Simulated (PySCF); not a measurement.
## Single-point calculation of C9H14N2

The run: single-point calculation of C9H14N2. Method and program: CAM-B3LYP/def2-SVP single-point energy, gas phase (PySCF 2.14.0).

The geometry comes from this level: GFN2-xTB.

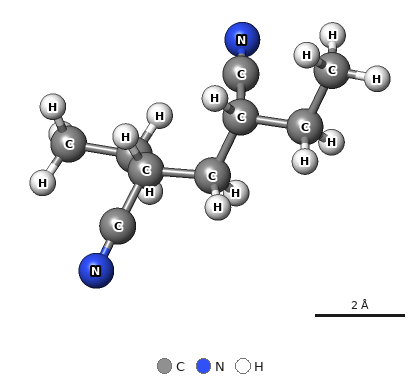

*The structure (ball-and-stick view, seen at a tilt).*

Bond lengths as drawn: C–C 1.44 to 1.54 Å, C–H 1.09 to 1.10 Å and C–N 1.14 Å.

**Input**
```
{"job": {"xc": "CAM-B3LYP", "basis": "def2-SVP", "kind": "sp"}, "charge": 0, "multiplicity": 1}
C      3.479380     0.550161     0.267056
C      2.099819     0.163899     0.786705
C      1.304545    -0.637944    -0.257273
C      1.971990    -1.899630    -0.491058
N      2.481608    -2.908526    -0.661625
C     -0.148073    -0.927542     0.171722
C     -1.147692     0.158975    -0.256280
C     -0.876921     1.414726     0.403669
N     -0.691768     2.409511     0.936415
C     -2.593181    -0.264274     0.063491
C     -3.612275     0.734971    -0.470311
H      4.052405    -0.336093     0.001170
H      4.026507     1.098501     1.029521
H      3.394456     1.183970    -0.613688
H      1.540372     1.064201     1.043446
H      2.205184    -0.440074     1.691506
H      1.305458    -0.088381    -1.207921
H     -0.184482    -1.054130     1.256488
H     -0.473181    -1.868297    -0.282211
H     -1.059803     0.325817    -1.338132
H     -2.772783    -1.245293    -0.382205
H     -2.705463    -0.361134     1.145840
H     -4.620113     0.409723    -0.224939
H     -3.535192     0.823101    -1.552386
H     -3.451732     1.717907    -0.032616
```

The first line tells a small driver script what to run in PySCF; the rest is the geometry in Å.

Hardware: 1 CPU thread, shared host.

Run as:
```bash
OMP_NUM_THREADS=1 python <driver script> task.json out
```

**Log**
```
coarse grid: 20584 points
cycle   1  E = -460.0477119918  dE =  1.558e+00  |g| = 6.909e-01  |ddm| = 5.301e+00
cycle   2  E = -459.8537658890  dE =  1.939e-01  |g| = 1.214e+00  |ddm| = 1.690e+00
cycle   3  E = -460.1713892212  dE = -3.176e-01  |g| = 7.510e-02  |ddm| = 1.017e+00
cycle   4  E = -460.1725078687  dE = -1.119e-03  |g| = 4.475e-02  |ddm| = 1.251e-01
cycle   5  E = -460.1730017771  dE = -4.939e-04  |g| = 5.536e-03  |ddm| = 5.190e-02
cycle   6  E = -460.1730080523  dE = -6.275e-06  |g| = 3.255e-03  |ddm| = 1.009e-02
cycle   7  E = -460.1730100102  dE = -1.958e-06  |g| = 1.418e-03  |ddm| = 3.603e-03
final grid: 198064 points
cycle   8  E = -460.2643448061  dE = -5.782e-05  |g| = 4.791e-03  |ddm| = 4.604e-02
cycle   9  E = -460.2643433082  dE =  1.498e-06  |g| = 5.707e-03  |ddm| = 1.096e-02
cycle  10  E = -460.2643503476  dE = -7.039e-06  |g| = 1.402e-03  |ddm| = 5.187e-03
cycle  11  E = -460.2643507602  dE = -4.125e-07  |g| = 2.449e-04  |ddm| = 1.199e-03
cycle  12  E = -460.2643507741  dE = -1.389e-08  |g| = 5.614e-05  |ddm| = 4.013e-04
cycle  13  E = -460.2643507748  dE = -7.076e-10  |g| = 2.910e-05  |ddm| = 8.240e-05
```

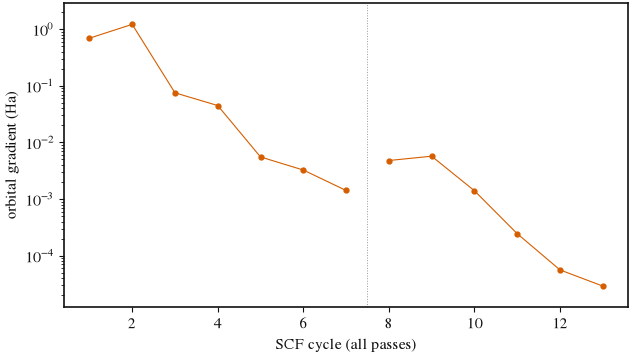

*Convergence of the self-consistent field: orbital gradient against the SCF cycle. The dotted line marks the change from a coarse to the final integration grid.*

The first 7 cycles use a coarse grid, the final grid takes over at cycle 8, and the field converges after 13 cycles in all.

```
converged SCF energy = -460.2643507748
```

**Key numbers**

- outcome: converged
- total energy: −460.264351 hartree
- HOMO: −10.45 eV
- LUMO: 1.60 eV
- dipole moment: 2.70 D
- wall time: 23 s
- peak memory: 1.2 GiB

Hardware used: one thread of Arm Neoverse V2. The machine was shared with other jobs.
